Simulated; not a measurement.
TiC: single-point calculation

System: TiC (16 atoms in the cell).
Method: DFT, PBE, plane waves, PAW, no spin polarisation.

The structure was made by swapping elements on the sites of another compound; it need not be a known phase. Figures and captions count atoms from 1; the log counts them from 0 in places.

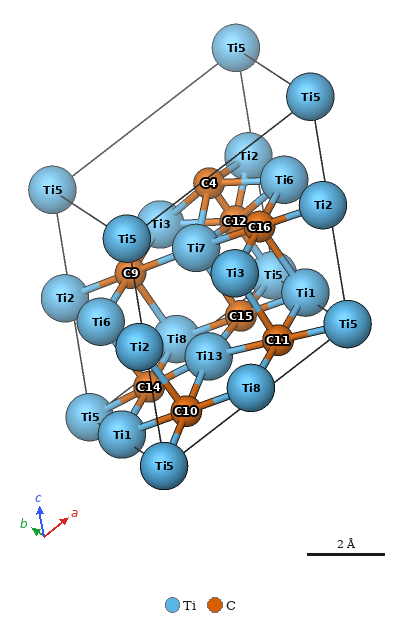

The structure as given in the input (ball-and-stick view of the reduced cell, seen slightly off an axis; atoms are numbered from 1 in the order of the input). An atom can appear more than once, as a periodic image. Near neighbours in the periodic cell (some may lie outside the picture): Ti has 6 C at 2.17 to 2.26 Å; C has 1 C at 1.30 Å and 5 Ti at 1.86 to 2.19 Å; Ti has 5 C at 1.86 to 2.19 Å; C has 6 Ti at 2.17 to 2.26 Å.

**The input**
```yaml
crystal:
  lattice:
    - [0.000985, 4.349969, 4.350086]
    - [4.521808, 0.000519, 4.350551]
    - [4.521183, 4.349809, 0.001144]
  atoms:
    - { symbol: Ti, position: [0.5307394397, 0.9676400325, 0.9688746052] }
    - { symbol: Ti, position: [0.5208171797, 0.9578870616, 0.478623868] }
    - { symbol: Ti, position: [0.5208147057, 0.477595706, 0.9588122864] }
    - { symbol: C, position: [0.3524248036, 0.6459757119, 0.6470916359] }
    - { symbol: Ti, position: [0.0037272138, 0.9948180504, 0.9957165969] }
    - { symbol: Ti, position: [0.0405318264, 0.9577602281, 0.4786517134] }
    - { symbol: Ti, position: [0.0405495992, 0.4775879858, 0.9587464348] }
    - { symbol: Ti, position: [0.030561657, 0.4677901953, 0.4686580477] }
    - { symbol: C, position: [0.2807394626, 0.2177042735, 0.2187332147] }
    - { symbol: C, position: [0.2806612951, 0.2177143741, 0.7187111318] }
    - { symbol: C, position: [0.280624952, 0.7176779428, 0.2187875147] }
    - { symbol: C, position: [0.2089048089, 0.7895433302, 0.7903560411] }
    - { symbol: Ti, position: [0.5575621269, 0.4406445332, 0.4417845093] }
    - { symbol: C, position: [0.7806375798, 0.2176782121, 0.7187243249] }
    - { symbol: C, position: [0.7806735939, 0.7176991816, 0.2187097641] }
    - { symbol: C, position: [0.7806367613, 0.7177223597, 0.7187137823] }
basis:
  ecutwfc: "400 eV"
kpoints:
  mp_grid: { grid: [6, 6, 6] }
hamiltonian:
  xc: pbe
scf:
  occupations: { method: gaussian, width: 0.1 }
output:
  forces: true
  eigenvalues: true
  stress: true
```

Command:
```bash
dft run input.yaml --threads 4 --pin off --max-ram 9216MiB --backend cpu --events-out ev --progress --plain --runs-dir out
```

**What the program printed**
```
Warning: basis.ecutwfc = 400 eV is below the records' recommended 420 eV, and the density's cutoff is lower with it unless basis.ecutrho_ratio is high enough to keep the records' density cutoff: compare with a run at a higher cutoff
Engine: dft, x86_64-unknown-linux-gnu
Pseudopotentials: kind: paw
Pseudopotential: Ti, paw, valence charge 12, recommended cutoff 420 eV (normal), Ti.paw
Pseudopotential: C, paw, valence charge 4, recommended cutoff 420 eV (normal), C.paw
Functional definition: PBE
  parameter kappa = 0.804
  parameter beta = 0.06672455060314922
  exchange = pbe_x(kappa = kappa, mu = beta*pi^2/3)
  correlation = pbe_c(beta = beta)
Crystal: 16 atoms, lattice volume = 171.073 Å³
Basis set: ecut = 400 eV, 3083 PW (Γ), exchange–correlation on 90×90×90 points (8 copies of the dense FFT grid, shifted against one another)
Bands: 80, of which v1, the nominal top of the filled ones, is band 64 counted from 1 (63 counted from 0)
Symmetry: 1 space group operations
Space group: P1 (ITA 1), of the structure as read, at distance tolerance 5.6e-5 Å
k-points: 112 of 216 (time reversal used)
Non-local potential: Ti, projectors of the file, l = 0: 3, l = 1: 2, l = 2: 3, l = 3: 1
Non-local potential: C, projectors of the file, l = 0: 2, l = 1: 2, l = 2: 1
PAW form: soft (Blöchl's): semilocal exchange-correlation on the pseudo side does not see the compensation charge
PAW one-centre angular grid: Ti, 590 points (default); XC on 64 Gauss nodes
PAW one-centre angular grid: C, 110 points (default); XC on 64 Gauss nodes
Initial density: superposition of atomic densities (neutral atoms: chi_scale 0, normalization atom), corrected by the library's trained network
Initial wavefunctions: pseudopotential atomic-orbital guess
Functional: x = pbe(κ = 0.804, μ = 0.2195149727645171), c = pbe(β = 0.06672455060314922)
SCF iter   1: F=—  HF=-22012.979041 eV  |F-HF|=—  |Δ(HF+E_count)|=         —  Δρ=7.12e-3  dr2=1.38e-1  ethr=1.77e-3  ⟨swp⟩=4.4  Hψ=33578  notcnv=0
preconditioner: auto → Kerker (q_TF=auto, 2.600 Å⁻¹)  [metal: Δε(μ)=0.001 eV  Ē_g=6.627 eV  σ=0.100 eV  W_gap=0.01  n_scr=58 (ndim 8)  ℏωp=22.7 eV  f_vac=0.000  D(μ)=7.02/eV (n_scr^D=58)]
SCF iter   2: F=—  HF=-22012.962055 eV  |F-HF|=—  |Δ(HF+E_count)|=   1.70e-2  Δρ=3.60e-3  dr2=3.93e-2  ethr=1.08e-4  ⟨swp⟩=1.8  Hψ=10441  notcnv=0
SCF iter   3: F=—  HF=-22012.955304 eV  |F-HF|=—  |Δ(HF+E_count)|=   6.75e-3  Δρ=8.40e-4  dr2=2.75e-3  ethr=3.07e-5  ⟨swp⟩=2.0  Hψ=10790  notcnv=0
SCF iter   4: F=—  HF=-22012.954806 eV  |F-HF|=—  |Δ(HF+E_count)|=   4.98e-4  Δρ=2.83e-4  dr2=2.41e-4  ethr=2.15e-6  ⟨swp⟩=2.0  Hψ=11128  notcnv=0
SCF iter   5: F=—  HF=-22012.954747 eV  |F-HF|=—  |Δ(HF+E_count)|=   5.86e-5  Δρ=8.55e-5  dr2=2.28e-5  ethr=1.89e-7  ⟨swp⟩=2.0  Hψ=10575  notcnv=0
SCF iter   6: F=—  HF=-22012.954892 eV  |F-HF|=—  |Δ(HF+E_count)|=   1.45e-4  Δρ=2.54e-5  dr2=1.53e-6  ethr=1.78e-8  ⟨swp⟩=2.0  Hψ=11491  notcnv=0  defer=157
SCF iter   7: F=-22012.954892 eV  HF=-22012.954892 eV  |F-HF|=5.94e-8  |Δ(HF+E_count)|=   3.00e-7  Δρ=6.80e-6  dr2=9.88e-8  ethr=7.81e-11  ⟨swp⟩=9.8  Hψ=41306  notcnv=0
SCF 1 converged in 7 iterations: F = -22012.954892 eV  dr2 = 9.88e-8
  greatest PAW one-centre occupation: 0.999 electrons in one spin orbital (limit 2), on the Ti atom at site 7 (counted from 0), in its partial waves of l = 0
SCF converged after 7 iterations
Free energy (F): -22012.954892 eV
Harris-Foulkes:  -22012.954892 eV  (|F-HF|=5.94e-8)
Internal energy: -22012.919933 eV  (E = F + TS)
E sigma→0 (E₀):  -22012.937412 eV
Entropy (-TS):   -0.034958 eV (-2.185 meV/atom)
Fermi energy:    14.128223 eV
--- Per-component energies (eV) ---
  E_band       = -1001.311241
  E_kinetic    = 2896.302088
  E_local      = -6692.098511  (includes V_loc(G=0)·N_el)
  E_nonlocal   = 262.458221
  E_hartree    = 2702.232066
  E_xc         = -1175.619772
  E_vxc        = -1467.675811  (∫ρ·V_xc dr)
  E_paw        = -9163.976656  (= ΣΔE_a)
  E_vpaw       = -1404.754756  (= ΣTr[D̂ρ^β])
  E_aug_tail   = 0.001949  (compensation charges beyond the density's cutoff)
  E_ewald      = -10842.219319
  E_smearing   = -0.034958  (= −TS)
  E_closure    = -0.000000  (closes the sum)
  Σ components = -22012.954892   (vs F -22012.954892, Δ=0.00e0)
--- Forces (eV/Å), atoms counted from 1 ---
  atom   1  Ti    -0.00059795    -0.00808902    -0.00003153
  atom   2  Ti     0.00240850    -0.00439061     0.04282628
  atom   3  Ti     0.00242298     0.04703579    -0.00394313
  atom   4  C      0.13476929    -0.00418516    -0.00174240
  atom   5  Ti     0.24180770    -0.00139535    -0.00272305
  atom   6  Ti     0.00135399    -0.05032682     0.00743451
  atom   7  Ti     0.00057167     0.00807350    -0.04747084
  atom   8  Ti    -0.00488765     0.00477091    -0.00015132
  atom   9  C     -0.00055156    -0.00461301    -0.00320213
  atom  10  C      0.00213200     0.00128396     0.00000944
  atom  11  C     -0.00051839    -0.00131253     0.00348539
  atom  12  C     -0.13524023     0.00587986     0.00000308
  atom  13  Ti    -0.24594536     0.00179789     0.00152749
  atom  14  C      0.00177955     0.00176438     0.00244604
  atom  15  C      0.00071246     0.00036710     0.00025511
  atom  16  C     -0.00021739     0.00333893     0.00127676
  max |Σ_I F_I| component: 3.86e-7 eV/Å
--- Stress (GPa, compression-positive) ---
       -0.035395      -0.010226      -0.024369
       -0.010226       0.510836      -0.024909
       -0.024369      -0.024909       0.496702
  P = ⅓ Tr σ = 0.3240 GPa (3.240 kbar)
--- Band table (eV; the first three rows and the last of 112) ---
  k-point 0: bands = ["-42.8090", "-42.7761", "-42.7759", "-42.7501", "-42.6395", "-42.6380", "-42.4919", "-42.4873", "-19.3964", "-19.2573", "-19.2503", "-19.2500", "-19.2021", "-19.1797", "-19.1795", "-19.0091", "-19.0043", "-18.9916", "-18.9914", "-18.9209", "-18.8986", "-18.8985", "-18.8850", "-18.8691", "-18.8609", "-18.8560", "-18.8559", "-18.8259", "-18.6941", "-18.6940", "-18.6755", "-18.6754", "-2.0775", "2.2832", "3.9690", "4.0785", "4.9691", "4.9699", "5.0118", "5.7952", "7.1884", "7.1888", "8.3387", "9.5534", "9.5789", "9.8533", "9.8548", "11.1528", "11.1535", "11.2130", "11.2517", "11.2552", "11.5059", "11.5074", "11.5387", "11.5391", "11.5534", "12.4006", "12.7655", "13.7445", "13.7450", "13.8228", "14.2552", "14.2572", "14.4082", "14.8512", "14.8526", "14.8599", "15.6633", "15.7585", "16.2603", "16.2615", "16.4267", "16.4296", "16.4593", "16.5178", "16.5756", "16.6527", "16.6547", "16.7539"]
  k-point 1: bands = ["-42.8068", "-42.7775", "-42.7747", "-42.7514", "-42.6395", "-42.6382", "-42.4919", "-42.4878", "-19.3824", "-19.2490", "-19.2410", "-19.2344", "-19.1915", "-19.1668", "-19.1620", "-19.0162", "-19.0120", "-19.0017", "-18.9862", "-18.9232", "-18.9024", "-18.8976", "-18.8901", "-18.8772", "-18.8699", "-18.8625", "-18.8560", "-18.8361", "-18.7088", "-18.6938", "-18.6886", "-18.6779", "-2.0674", "2.3938", "4.0189", "4.1242", "4.6073", "4.8824", "4.8871", "5.9760", "7.3333", "7.3746", "8.6198", "9.4243", "9.6732", "9.9230", "9.9404", "10.9918", "11.0222", "11.1526", "11.2720", "11.3055", "11.3653", "11.3861", "11.4177", "11.6684", "11.9505", "12.3748", "12.7795", "13.4389", "13.6065", "13.7668", "13.7733", "13.9765", "14.0276", "14.6260", "14.7245", "15.1819", "15.4762", "15.9274", "16.1395", "16.1744", "16.4327", "16.5023", "16.5047", "16.6007", "16.6498", "16.7399", "16.8191", "16.8796"]
  k-point 2: bands = ["-42.8012", "-42.7816", "-42.7716", "-42.7546", "-42.6395", "-42.6387", "-42.4916", "-42.4892", "-19.3498", "-19.2515", "-19.2010", "-19.1937", "-19.1661", "-19.1338", "-19.1200", "-19.0488", "-19.0303", "-19.0287", "-18.9698", "-18.9265", "-18.9141", "-18.9125", "-18.8975", "-18.8928", "-18.8906", "-18.8749", "-18.8550", "-18.8489", "-18.7370", "-18.7200", "-18.6925", "-18.6835", "-2.0472", "2.7197", "3.9259", "4.1659", "4.2535", "4.6409", "4.6830", "6.2314", "7.6380", "7.7307", "8.9921", "9.3476", "10.0010", "10.0970", "10.1445", "10.5732", "10.7207", "11.0618", "11.2544", "11.3203", "11.3732", "11.6362", "11.6451", "11.7234", "11.7331", "12.2005", "12.7938", "12.8463", "12.9281", "13.0999", "13.1144", "14.0099", "14.0764", "14.9013", "15.0034", "15.1555", "15.4068", "15.5588", "15.6345", "15.9231", "16.0489", "16.1581", "16.2267", "16.6576", "16.7024", "16.7232", "16.8986", "16.9170"]
  k-point 111: bands = ["-42.7971", "-42.7851", "-42.7693", "-42.7568", "-42.6393", "-42.6391", "-42.4910", "-42.4904", "-19.3285", "-19.2588", "-19.1683", "-19.1615", "-19.1578", "-19.1042", "-19.0876", "-19.0819", "-19.0538", "-19.0467", "-18.9502", "-18.9346", "-18.9342", "-18.9207", "-18.9113", "-18.9031", "-18.8909", "-18.8854", "-18.8504", "-18.8470", "-18.7480", "-18.7420", "-18.6890", "-18.6888", "-2.0371", "3.1522", "3.3550", "4.3602", "4.4045", "4.4119", "4.4950", "6.3427", "7.8038", "7.9494", "8.8308", "9.6343", "10.0209", "10.1938", "10.3286", "10.6564", "10.9715", "11.0157", "11.1029", "11.1476", "11.3247", "11.3300", "11.4483", "12.0603", "12.0918", "12.2294", "12.3086", "12.3564", "12.4009", "12.8866", "13.0722", "14.2689", "14.2743", "15.0192", "15.0861", "15.1754", "15.3975", "15.5378", "15.6183", "15.6230", "15.6948", "15.7698", "16.0460", "16.6008", "16.7510", "16.8180", "16.8382", "16.8761"]
```

**Summary**

```tsv
quantity	value
outcome	converged
space group (tolerance 0.01 Å)	I4/mmm (139)
electrons treated	128
free energy	−22012.9549 eV
Fermi energy	14.128 eV
gap on the k-point mesh	none (metallic)
pressure	0.32 GPa
largest force (length of the vector)	0.246 eV/Å
hardware	4 threads of Intel Xeon @ 2.50GHz (Skylake/Cascade Lake), 189 GiB of memory available, shared host
wall time	55 s (CPU time 3.5 min)
peak memory	1.3 GiB
```

**Remarks**

Settings chosen away from the usual ones: basis.ecutwfc set to 400 eV (from 420). These settings are looser than, or depart from, a standard set-up, so the numbers are not reference values for this system. The program warns: the cutoff is below the recommended one.
